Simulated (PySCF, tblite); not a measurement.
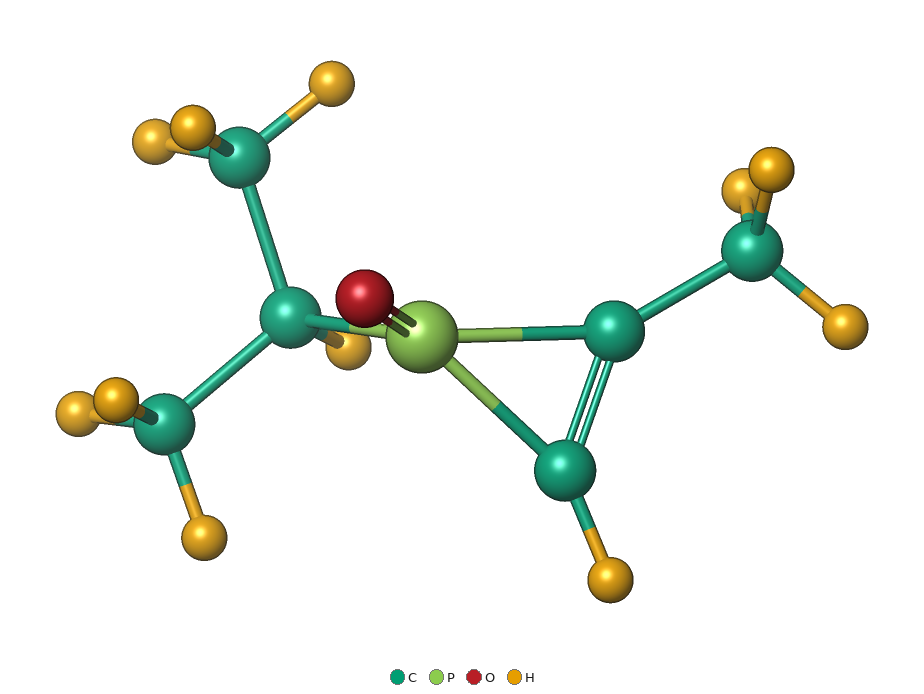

The picture shows a molecular structure as a ball-and-stick model. Multiple sticks mark multiple bonds (one Kekulé form).

Computed geometry: GFN2-xTB optimisation. A GFN2-xTB frequency run at this geometry shows a minimum.

Identify the structure.

The molecule is C6H11OP. As SMILES it reads `CC1=C[P@]1(=O)C(C)C`. Independent rings (smallest set): 1 of 3 members. Among its groups: alkene. The point group is C1. Coordination, clear cases only: 4 C tetrahedral.

More results for the same structure follow; atom numbers are the same in all pictures, views and colours differ.

Shape

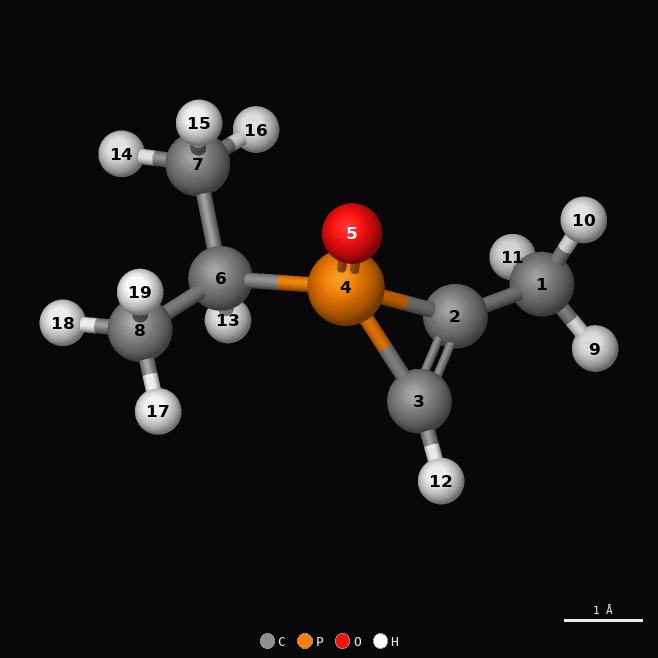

A GFN2-xTB frequency run at this geometry shows a minimum.

Which atoms are bonded, and how long are the bonds? Leave out bonds to hydrogen.

```csv
bond,length (Å),order
C1–C2,1.472,single
C2–C3,1.345,double
C2–P4,1.803,single
C3–P4,1.799,single
P4–O5,1.469,double
P4–C6,1.849,single
C6–C7,1.521,single
C6–C8,1.521,single
```

Electronic properties

A GFN2-xTB frequency run at this geometry shows a minimum. Method: PBE0/pcSseg-1, gas phase (PySCF 2.14.0).

Estimate the HOMO energy (Kohn–Sham orbital).

−7.05 eV.

Estimate the HOMO–LUMO gap.

6.73 eV.

Estimate the dipole moment.

4.11 D.

Charges

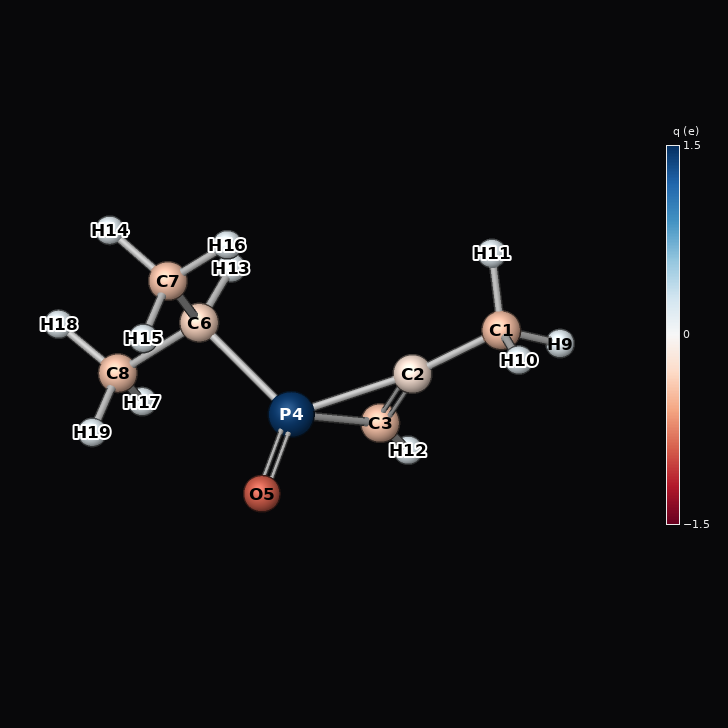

Atoms are coloured by their IAO charges. A GFN2-xTB frequency run at this geometry shows a minimum. Method: PBE0/pcSseg-1, gas phase (PySCF 2.14.0).

Give the IAO charges atom by atom.

```
atom  value (e)
  C1      −0.44
  C2      −0.21
  C3      −0.42
  P4       1.43
  O5      −0.90
  C6      −0.32
  C7      −0.42
  C8      −0.42
  H9       0.15
 H10       0.17
 H11       0.17
 H12       0.16
 H13       0.15
 H14       0.14
 H15       0.16
 H16       0.14
 H17       0.14
 H18       0.14
 H19       0.16
```

Ring current

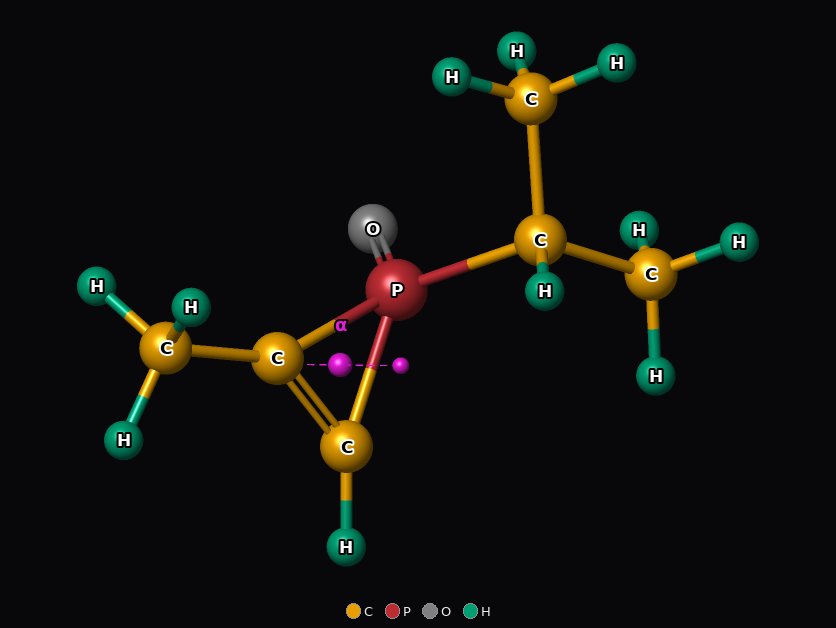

The small points mark where nucleus-independent chemical shifts (NICS) were computed: at the centre of each lettered ring and 1 Å above and below it. A GFN2-xTB frequency run at this geometry shows a minimum. Method: GIAO PBE0/pcSseg-1 NMR shielding, non-relativistic, gas phase (PySCF 2.14.0).

Give NICS(0), NICS(1) and the out-of-plane component NICS(1)zz for each ring (means of the two sides).

```json
{"ring": "α", "members": "C2P", "NICS(0)": "−15.6", "NICS(1)": "−8.0", "NICS(1)zz": "−10.3"}
```

Values in ppm.

The geometry is semi-empirical. Around P such bond lengths and angles can be off by a tenth of an ångström or more and by several degrees, and values that hang on the shape move with them.

One of the runs behind this, the PBE0/pcSseg-1 NMR shielding run (19 atoms in its input), took 2.1 min of wall time on one thread (processor not recorded).
